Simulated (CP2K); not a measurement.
# Pade/6-31G(d) (spherical functions, lebedev grid 110, ngrids 4, radial grid 150) run of CH3N (methanimine)

What is the energy difference between two shapes of CH3N (methanimine) at Pade/6-31G* (spherical functions, lebedev grid 110, ngrids 4, radial grid 150)? 

The calculation is run with CP2K 2026.2.

4 further runs of the same task are left out: 3 that didn't finish, 1 set aside as unsound or not needed.

## 1. The molecule

The species is CH3N (5 atoms), meant as a singlet with charge 0. SMILES: `C=N`. The shape is that of a PBE0-D4/def2-TZVP optimisation.

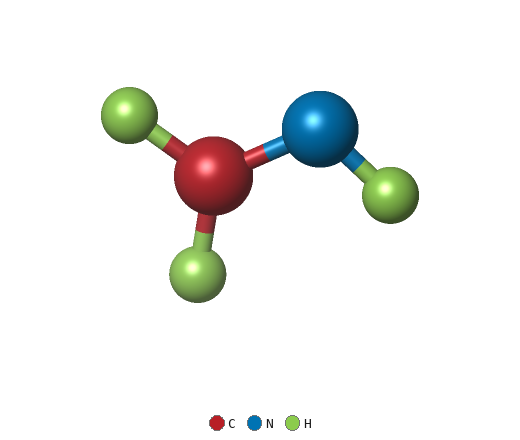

Viewed from a chosen angle; carbon red, nitrogen blue, hydrogen green.

## 2. The energy at Pade/6-31G(d) (spherical functions, lebedev grid 110, ngrids 4, radial grid 150)

mol.inp reads:

```
&GLOBAL
 PROJECT mol
 RUN_TYPE ENERGY
 PRINT_LEVEL MEDIUM
&END GLOBAL

&FORCE_EVAL
 METHOD QUICKSTEP
 &DFT
  BASIS_SET_FILE_NAME ./6_31gs.basis
  POTENTIAL_FILE_NAME POTENTIAL
  &QS
   METHOD GAPW
   EPS_DEFAULT 1.0E-10
  &END QS
  &MGRID
   CUTOFF 320
   REL_CUTOFF 40
   NGRIDS 4
  &END MGRID
  &POISSON
   PERIODIC NONE
   POISSON_SOLVER MULTIPOLE
  &END POISSON
  &SCF
   SCF_GUESS ATOMIC
   EPS_SCF 1.0E-06
   MAX_SCF 40
   &OT
    MINIMIZER CG
    PRECONDITIONER FULL_SINGLE_INVERSE
   &END OT
   &OUTER_SCF
    EPS_SCF 1.0E-06
    MAX_SCF 10
   &END OUTER_SCF
  &END SCF
  &XC
   &XC_FUNCTIONAL
    &PADE
    &END PADE
   &END XC_FUNCTIONAL
  &END XC
  &PRINT
   &MOMENTS
    PERIODIC F
    REFERENCE COM
    MAX_MOMENT 1
   &END MOMENTS
   &MO_CUBES
    NLUMO 5
    NHOMO -1
    WRITE_CUBE F
   &END MO_CUBES
   &HIRSHFELD OFF
   &END HIRSHFELD
  &END PRINT
 &END DFT
 &SUBSYS
  &CELL
   ABC 8.7 9.8 7.6
   PERIODIC NONE
  &END CELL
  &COORD
   C     -0.037200    -0.386500     0.038000
   N      0.623200     0.654300    -0.225900
   H     -1.090200    -0.400600     0.342700
   H      0.457500    -1.356900    -0.036200
   H      0.046700     1.489800    -0.118600
  &END COORD
  &TOPOLOGY
   &CENTER_COORDINATES
   &END CENTER_COORDINATES
  &END TOPOLOGY
  &KIND C
   BASIS_SET 6-31Gs
   POTENTIAL ALL
   LEBEDEV_GRID 110
   RADIAL_GRID 150
  &END KIND
  &KIND N
   BASIS_SET 6-31Gs
   POTENTIAL ALL
   LEBEDEV_GRID 110
   RADIAL_GRID 150
  &END KIND
  &KIND H
   BASIS_SET 6-31Gs
   POTENTIAL ALL
   LEBEDEV_GRID 110
   RADIAL_GRID 150
  &END KIND
 &END SUBSYS
&END FORCE_EVAL
```

Run with:

```sh
$ OMP_NUM_THREADS=1 cp2k.psmp mol.inp > mol.out
```

Standard output:

```text
CP2K| version string:                                       CP2K version 2026.2
[...]
 GLOBAL| Method name                                                        CP2K
[...]
 GLOBAL| Run type                                                         ENERGY
[...]
 DFT| Spin restricted Kohn-Sham (RKS) calculation                            RKS
 DFT| Multiplicity                                                             1
[...]
 DFT| Charge                                                                   0
[...]
 FUNCTIONAL| PADE:
 QS| Method:                                                                GAPW
[...]
 QS| Density cutoff [a.u.]:                                                160.0
[...]
 QS| Relative density cutoff [a.u.]:                                        20.0
[...]
                             - Atoms:                                          5
[...]
                             - Spherical basis functions:                     34
[...]
 Number of electrons:                                                         16
[...]
     1 OT CG       0.80E-01    0.2     1.01661289       -90.7246756340 -9.07E+01
[...]
    20 OT CG       0.27E-01    0.2     0.00000098       -93.7806629281 -1.38E-11
  *** SCF run converged in    20 steps ***
[...]
  Overlap energy of the core charge distribution:               0.00000431092490
  Self energy of the core charge distribution:                -81.14374523884399
  Core Hamiltonian energy:                                    -13.22567888862902
  Hartree energy:                                              30.04116748739719
  Exchange-correlation energy:                                 -5.37827265249086
[...]
                     Mulliken Population Analysis
 #  Atom  Element  Kind  Atomic population                           Net charge
       1     C        1          6.202221                             -0.202221
       2     N        2          7.425809                             -0.425809
       3     H        3          0.850634                              0.149366
       4     H        3          0.827023                              0.172977
       5     H        3          0.694313                              0.305687
 # Total charge                             16.000000                  0.000000
[...]
  Dipole moment [Debye]
    X= -0.1821318E+01 Y= -0.2287570E+00 Z=  0.5438227E+00  Total=      1.9144898
[...]
 HOMO - LUMO gap [eV] :    4.517233
 ENERGY| Total FORCE_EVAL ( QS ) energy [hartree]            -93.780662928130042
[...]
```

Run time: 22 s. Hardware: 1 thread of Arm Neoverse V1, shared host; peak memory 0.43 GiB.

## 3. The distorted shape at the same level

qs.inp reads:

```
&FORCE_EVAL
  METHOD QUICKSTEP
  &DFT
    BASIS_SET_FILE_NAME ./6_31gs.basis
    POTENTIAL_FILE_NAME POTENTIAL
    &QS
      METHOD GAPW
      EPS_DEFAULT 1.0E-10
    &END
    &MGRID
      CUTOFF 320
      REL_CUTOFF 40
      NGRIDS 4
    &END
    &POISSON
      PERIODIC NONE
      POISSON_SOLVER MULTIPOLE
    &END
    &SCF
      SCF_GUESS ATOMIC
      EPS_SCF 1.0E-06
      MAX_SCF 40
      &OT
        MINIMIZER CG
        PRECONDITIONER FULL_SINGLE_INVERSE
      &END
      &OUTER_SCF
        EPS_SCF 1.0E-06
        MAX_SCF 10
      &END
    &END
    &XC
      &XC_FUNCTIONAL
        &PADE
        &END
      &END
    &END
    &PRINT
      &MOMENTS
        PERIODIC F
        REFERENCE COM
        MAX_MOMENT 1
      &END
      &MO_CUBES
        NLUMO 5
        NHOMO -1
        WRITE_CUBE F
      &END
      &HIRSHFELD OFF
      &END
    &END
  &END
  &SUBSYS
    &CELL
      ABC 8.7 9.8 7.7
      PERIODIC NONE
    &END
    &COORD
      C     -0.045137    -0.423411     0.055347
      N      0.589226     0.621304    -0.314937
      H     -1.068418    -0.391027     0.341953
      H      0.461484    -1.322955     0.064770
      H      0.040857     1.498327    -0.123656
    &END
    &TOPOLOGY
      &CENTER_COORDINATES
      &END
    &END
    &KIND C
      BASIS_SET 6-31Gs
      POTENTIAL ALL
      LEBEDEV_GRID 110
      RADIAL_GRID 150
    &END
    &KIND N
      BASIS_SET 6-31Gs
      POTENTIAL ALL
      LEBEDEV_GRID 110
      RADIAL_GRID 150
    &END
    &KIND H
      BASIS_SET 6-31Gs
      POTENTIAL ALL
      LEBEDEV_GRID 110
      RADIAL_GRID 150
    &END
  &END
&END

&GLOBAL
  PROJECT qs
  RUN_TYPE ENERGY
  PRINT_LEVEL MEDIUM
&END
```

Run with:

```sh
$ OMP_NUM_THREADS=1 cp2k.psmp qs.inp > qs.out
```

Standard output:

```text
CP2K| version string:                                       CP2K version 2026.2
[...]
 GLOBAL| Method name                                                        CP2K
[...]
 GLOBAL| Run type                                                         ENERGY
[...]
 DFT| Spin restricted Kohn-Sham (RKS) calculation                            RKS
 DFT| Multiplicity                                                             1
[...]
 DFT| Charge                                                                   0
[...]
 FUNCTIONAL| PADE:
 QS| Method:                                                                GAPW
[...]
 QS| Density cutoff [a.u.]:                                                160.0
[...]
 QS| Relative density cutoff [a.u.]:                                        20.0
[...]
                             - Atoms:                                          5
[...]
                             - Spherical basis functions:                     34
[...]
 Number of electrons:                                                         16
[...]
     1 OT CG       0.80E-01    0.2     1.05075599       -90.5459132907 -9.05E+01
[...]
    22 OT CG       0.28E-01    0.2     0.00000075       -93.7737693140 -6.49E-12
  *** SCF run converged in    22 steps ***
[...]
  Overlap energy of the core charge distribution:               0.00000730078330
  Self energy of the core charge distribution:                -81.14374523884399
  Core Hamiltonian energy:                                    -13.20416130383943
  Hartree energy:                                              30.03342165360137
  Exchange-correlation energy:                                 -5.38697271752187
[...]
                     Mulliken Population Analysis
 #  Atom  Element  Kind  Atomic population                           Net charge
       1     C        1          6.200957                             -0.200957
       2     N        2          7.437746                             -0.437746
       3     H        3          0.843431                              0.156569
       4     H        3          0.815599                              0.184401
       5     H        3          0.702267                              0.297733
 # Total charge                             16.000000                 -0.000000
[...]
  Dipole moment [Debye]
    X= -0.1761739E+01 Y= -0.2619900E+00 Z=  0.7860302E+00  Total=      1.9468452
[...]
 HOMO - LUMO gap [eV] :    4.280656
 ENERGY| Total FORCE_EVAL ( QS ) energy [hartree]            -93.773769313991892
[...]
```

It took 26 s on 1 thread of Arm Neoverse V1, shared host; peak memory 0.46 GiB.

## 4. Results

Level: Pade/6-31G* (spherical functions, lebedev grid 110, ngrids 4, radial grid 150).

| quantity | value |
| --- | --- |
| first shape: total energy | -93.78066 Eh |
| first shape: dipole moment | 1.91 D |
| first shape: HOMO energy | -5.84 eV |
| first shape: LUMO energy | -1.33 eV |
| first shape: HOMO–LUMO gap | 4.52 eV |
| distorted shape: total energy | -93.77377 Eh |
| distorted shape: dipole moment | 1.95 D |
| distorted shape: HOMO energy | -5.74 eV |
| distorted shape: LUMO energy | -1.46 eV |
| distorted shape: HOMO–LUMO gap | 4.28 eV |
| energy change with the atoms displaced | 0.188 eV |

With the atoms displaced the energy rises by 0.19 eV (4.3 kcal/mol). The first shape isn't relaxed at this level, so the change isn't measured from a minimum.
